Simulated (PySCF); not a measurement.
**C₄H₇N: a tour of settings**

Aim: see how C₄H₇N (`C=NC1CC1`) answers to the choice of functional, basis, grid and SCF options.

The runs use PySCF 2.14.0, with density-fitted response routines of our own; the level of theory stands in each step. All values are computed, except where a source is named. Atoms count from 0, in the outputs and in this text.

## (1) The starting structure

12 atoms, charge 0, multiplicity 1; geometry from: GFN2-xTB.

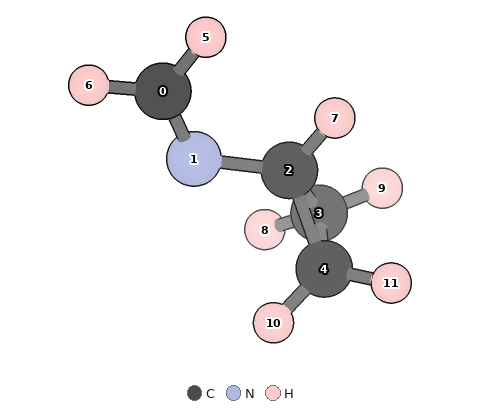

As it starts; carbon dark grey, nitrogen light blue, hydrogen pink, atoms numbered; sticks join atoms by distance.

## (2) NMR shieldings: PBE0/pcSseg-1

Job settings and geometry (Å):

```
{"job": {"kind": "nmr", "xc": "PBE0", "basis": "pcSseg-1"}, "charge": 0, "multiplicity": 1}
C      2.040821    -0.674884     0.525229
N      0.818224    -0.791737     0.272881
C      0.024345     0.333333     0.023113
C     -1.408962     0.261300     0.488631
C     -1.101719     0.153629    -0.964717
H      2.575974     0.280658     0.571587
H      2.614662    -1.569733     0.711267
H      0.520128     1.307524     0.056763
H     -1.704256    -0.635649     1.009151
H     -1.857038     1.167849     0.865256
H     -1.188330    -0.816790    -1.426745
H     -1.332649     0.983813    -1.614313
```

Method: GIAO PBE0/pcSseg-1 NMR shielding, non-relativistic, gas phase.

Started as:

```bash
OMP_NUM_THREADS=1 python probes_run.py task.json out
```

The driver reads the jobs from task.json and runs them one after another.

Log:

```text
coarse grid: 9752 points
cycle   1  E = -210.9896814415  dE =  7.159e-01  |g| = 3.320e-01  |ddm| = 2.987e+00
cycle   2  E = -210.9670591357  dE =  2.262e-02  |g| = 4.687e-01  |ddm| = 7.544e-01
cycle   3  E = -211.0184481277  dE = -5.139e-02  |g| = 9.497e-02  |ddm| = 4.596e-01
cycle   4  E = -211.0202357931  dE = -1.788e-03  |g| = 3.098e-02  |ddm| = 7.672e-02
cycle   5  E = -211.0204417969  dE = -2.060e-04  |g| = 5.976e-03  |ddm| = 2.590e-02
cycle   6  E = -211.0204495849  dE = -7.788e-06  |g| = 2.100e-03  |ddm| = 7.163e-03
final grid: 93432 points
cycle   7  E = -211.0491516893  dE = -2.618e-05  |g| = 7.313e-03  |ddm| = 2.498e-02
cycle   8  E = -211.0491420762  dE =  9.613e-06  |g| = 9.696e-03  |ddm| = 1.449e-02
cycle   9  E = -211.0491650481  dE = -2.297e-05  |g| = 1.735e-03  |ddm| = 8.608e-03
cycle  10  E = -211.0491657173  dE = -6.692e-07  |g| = 3.004e-04  |ddm| = 1.324e-03
cycle  11  E = -211.0491657335  dE = -1.614e-08  |g| = 1.047e-04  |ddm| = 2.759e-04
cycle  12  E = -211.0491657361  dE = -2.680e-09  |g| = 1.382e-05  |ddm| = 1.097e-04
cycle  13  E = -211.0491657362  dE = -3.962e-11  |g| = 2.061e-06  |ddm| = 1.600e-05
converged SCF energy = -211.0491657362

GIAO shielding tensors (ppm)
atom      isotropic    diamagn.    paramagn.     s11        s22        s33       span
  0 C       35.845     253.667    -217.822    -68.046     54.105    121.476    189.523
  1 N     -149.895     326.620    -476.515   -505.662   -180.879    236.856    742.518
  2 C      141.412     247.991    -106.579    100.812    112.863    210.562    109.750
  3 C      173.576     251.662     -78.085    143.435    175.738    201.557     58.122
  4 C      173.555     251.365     -77.810    143.378    175.672    201.614     58.236
  5 H       23.852      30.585      -6.733     20.378     24.190     26.990      6.612
  6 H       24.640      29.329      -4.689     23.125     23.581     27.213      4.089
  7 H       29.059      32.155      -3.096     24.671     27.184     35.322     10.650
  8 H       30.667      30.589       0.079     25.104     27.609     39.289     14.186
  9 H       30.756      30.592       0.164     25.561     26.963     39.745     14.184
 10 H       30.666      30.579       0.087     25.096     27.608     39.294     14.198
 11 H       30.751      30.586       0.165     25.557     26.962     39.733     14.177
```

Wall time 17 s (1 thread of Arm Neoverse V1, shared host).

Shifts follow as δ = σ(reference) − σ, with reference shieldings (ppm) from runs at the same level and on the same kind of geometry: 1H TMS 31.72, 13C TMS 186.9, 15N NH3 267.7. The references are single molecules in the gas phase, so shifts against H2O, NH3, PH3, H3PO4 or CFCl3 are not on the usual liquid scales and can be off by tens of ppm. Atoms listed in one row are averaged.

```tsv
atoms	environment	σ (ppm)	δ (ppm)	δ scaled to CDCl3
C0	C=N carbon	35.8	151.1	145.5
C2	three-membered-ring carbon	141.4	45.5	42.5
C3, C4	three-membered-ring carbon	173.6	13.4	11.1
H5	hydrogen on a C=N carbon	23.85	7.86	7.52
H6	hydrogen on a C=N carbon	24.64	7.08	6.78
H7	hydrogen on a three-membered-ring carbon	29.06	2.66	2.61
H8, H10	hydrogen on a three-membered-ring carbon	30.67	1.05	1.10
H9, H11	hydrogen on a three-membered-ring carbon	30.75	0.96	1.01
N1	imine nitrogen	-149.9	417.6	–
```

The scaled column applies a straight-line fit of computed shieldings to shifts measured in CDCl3 (root-mean-square error 0.16 ppm for H, 1.9 ppm for C).

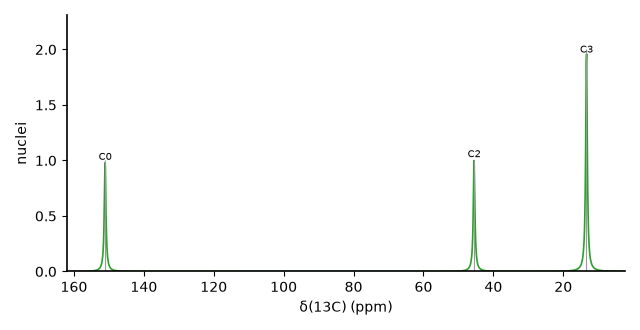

13C lines at the computed shifts, without couplings. Lines are broadened to a width of 0.55 ppm (Lorentzian).

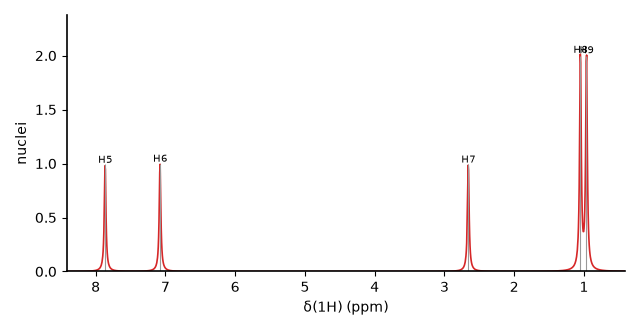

1H lines at the computed shifts, without couplings. Lines are broadened to a width of 0.03 ppm (Lorentzian).

Charges from the same density, by scheme (e):

```tsv
atoms	Mulliken	IAO	Hirshfeld	ESP fit
C0	-0.01	-0.14	-0.01	0.03
N1	-0.35	-0.24	-0.13	-0.45
C2	-0.10	-0.03	0.00	0.30
C3, C4	-0.19	-0.29	-0.09	-0.31
```

ESP fit charges:

```tsv
atom	value (e)
C0	0.03
N1	-0.45
C2	0.30
C3	-0.30
C4	-0.32
H5	0.06
H6	0.10
H7	0.03
H8	0.15
H9	0.12
H10	0.15
H11	0.13
```

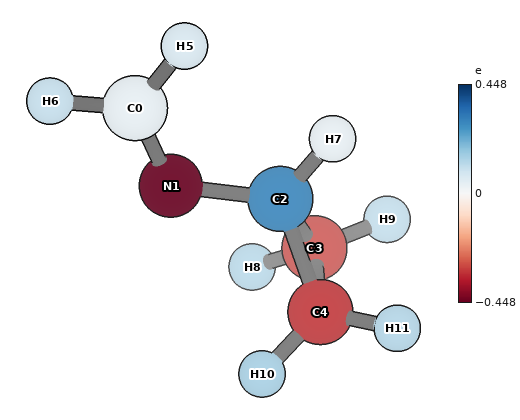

ESP fit charges, as colours on the atoms.

Mayer bond orders: C0–N1 1.94, N1–C2 1.04, C2–C3 0.92, C3–C4 0.99, C4–C2 0.92.

Ring of atoms C2, C3, C4: NICS(0) -40.9, NICS(1) -7.3, NICS(1)zz -22.1 ppm (means of both faces; NICS(1) differs between them: -6.0 and -8.6). The ring holds saturated atoms, so no π current runs round it: these values come from its σ bonds, any local π bonds and neighbouring rings, and say nothing of aromaticity.

In rings of three or four atoms NICS is ruled by the nearby σ bonds, so it says little on aromaticity.

Orbitals, density, ELF and potential are computed afterwards from the orbital file.

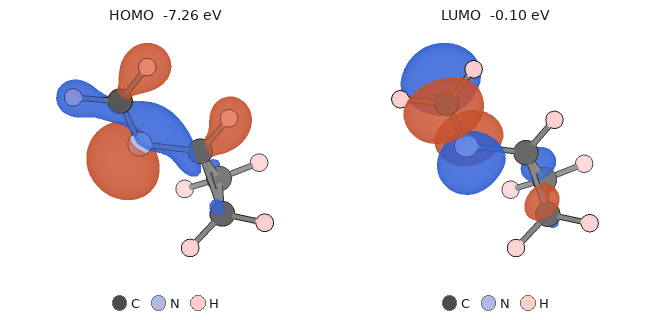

Frontier orbitals at PBE0/pcSseg-1; each surface holds 70 % of the orbital's density, blue and red mark the sign.

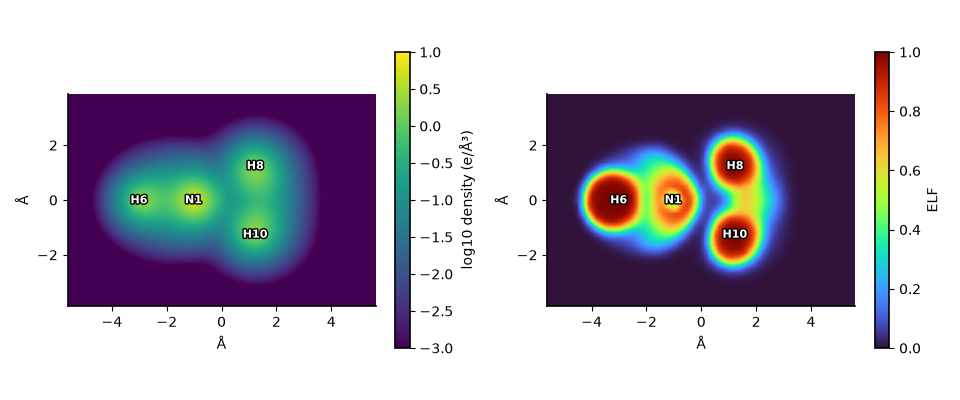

Density (left) and ELF (right) in a plane through or near 4 of the atoms.

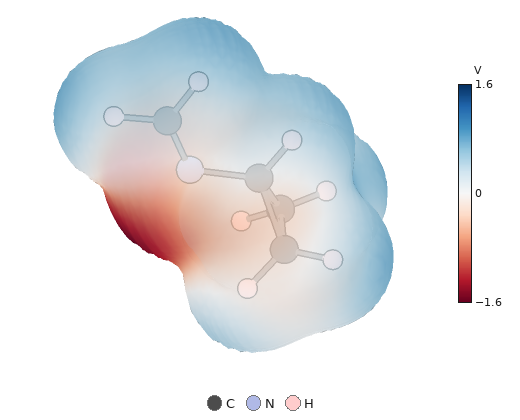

Electrostatic potential on the surface of density 0.002 e/bohr³; red is low, blue high. It runs from -1.60 V near N1 to 0.77 V near H5.

## (3) TDDFT and polarisability: PBE0/def2-SVPD

Same as in step 2 but for these lines:

```diff
@@ -1,2 +1,2 @@
-{"job": {"kind": "nmr", "xc": "PBE0", "basis": "pcSseg-1"}, "charge": 0, "multiplicity": 1}
+{"job": {"kind": "uv", "xc": "PBE0", "basis": "def2-SVPD", "nstates": 6, "ntriplets": 2}, "charge": 0, "multiplicity": 1}
 C      2.040821    -0.674884     0.525229
```

Level: TDDFT PBE0/def2-SVPD, vertical, gas phase, core orbitals frozen in the response.

Log:

```text
coarse grid: 9752 points
cycle   1  E = -210.8786084336  dE =  6.675e-01  |g| = 3.166e-01  |ddm| = 5.045e+00
cycle   2  E = -210.8549152584  dE =  2.369e-02  |g| = 4.598e-01  |ddm| = 1.402e+00
cycle   3  E = -210.9057766100  dE = -5.086e-02  |g| = 9.045e-02  |ddm| = 8.299e-01
cycle   4  E = -210.9074389030  dE = -1.662e-03  |g| = 3.007e-02  |ddm| = 1.473e-01
cycle   5  E = -210.9076381351  dE = -1.992e-04  |g| = 5.918e-03  |ddm| = 4.926e-02
cycle   6  E = -210.9076463364  dE = -8.201e-06  |g| = 1.946e-03  |ddm| = 1.498e-02
final grid: 93432 points
cycle   7  E = -210.9356853326  dE = -2.533e-05  |g| = 6.867e-03  |ddm| = 8.846e-02
cycle   8  E = -210.9356763411  dE =  8.992e-06  |g| = 9.155e-03  |ddm| = 2.304e-02
cycle   9  E = -210.9356974144  dE = -2.107e-05  |g| = 1.704e-03  |ddm| = 1.254e-02
cycle  10  E = -210.9356980768  dE = -6.624e-07  |g| = 2.658e-04  |ddm| = 2.504e-03
cycle  11  E = -210.9356980900  dE = -1.318e-08  |g| = 9.455e-05  |ddm| = 6.221e-04
cycle  12  E = -210.9356980923  dE = -2.294e-09  |g| = 1.362e-05  |ddm| = 2.303e-04
cycle  13  E = -210.9356980923  dE = -4.337e-11  |g| = 2.084e-06  |ddm| = 3.661e-05
converged SCF energy = -210.9356980923

Static polarisability (au): isotropic 56.776, principal 45.905 48.502 75.920

Singlet excitations
state   eV       nm        f      main configurations
  1   5.0394    246.0   0.00140   H->L 0.98
  2   6.7128    184.7   0.35259   H-1->L 0.94
  3   7.2570    170.8   0.00239   H-2->L 0.98
  4   7.2635    170.7   0.05410   H->L+1 0.92
  5   7.4969    165.4   0.00671   H-1->L+1 0.97
  6   7.6835    161.4   0.03160   H->L+2 0.82, H->L+3 0.10

Triplet excitations (Tamm-Dancoff, eV): 4.1873 4.5157
```

Wall time 20 s (1 thread of Arm Neoverse V1, shared host); peak memory 0.66 GiB.

Frontier orbitals and where they lie:

```tsv
orbital	eV	atoms
HOMO−3	-10.23	C3 24 %, C4 24 %, H10 12 %
HOMO−2	-8.81	C4 31 %, C3 31 %, C2 13 %
HOMO−1	-7.63	C2 23 %, C0 20 %, N1 18 %
HOMO	-7.28	N1 56 %, C0 13 %, C2 11 %
LUMO	-0.23	C0 38 %, N1 35 %, H5 8 %
LUMO+1	1.08	C0 23 %, H7 15 %, C2 13 %
LUMO+2	1.40	C4 14 %, C3 14 %, C0 14 %
```

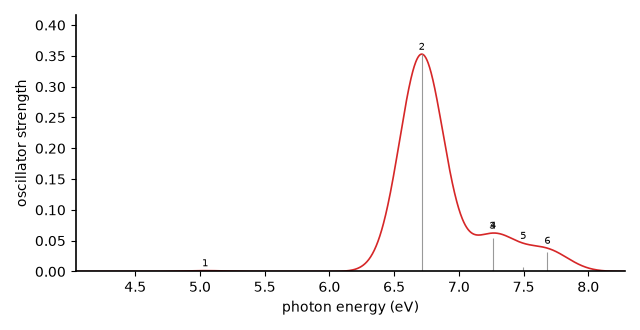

Absorption spectrum from the 6 singlet states computed; above the last one it falls off for lack of states. Lines are broadened to a width of 0.40 eV (Gaussian).

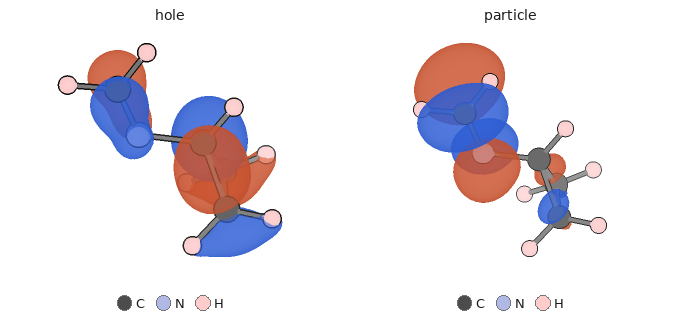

Leading natural transition orbitals of singlet state 2: the electron leaves the hole (left) for the particle orbital (right).

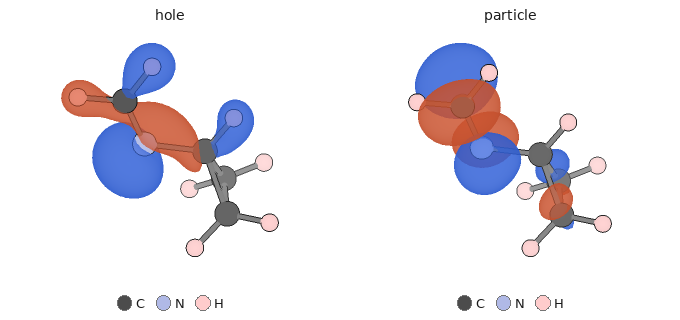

Leading natural transition orbitals of singlet state 1: the electron leaves the hole (left) for the particle orbital (right).

Further results of this job:

```tsv
property	computed
dipole moment (D)	1.33
polarisability (Å³)	8.41
HOMO–LUMO gap (eV)	7.05
−ε(HOMO) (eV)	7.28
```

(Continued in part 2 of 2.)
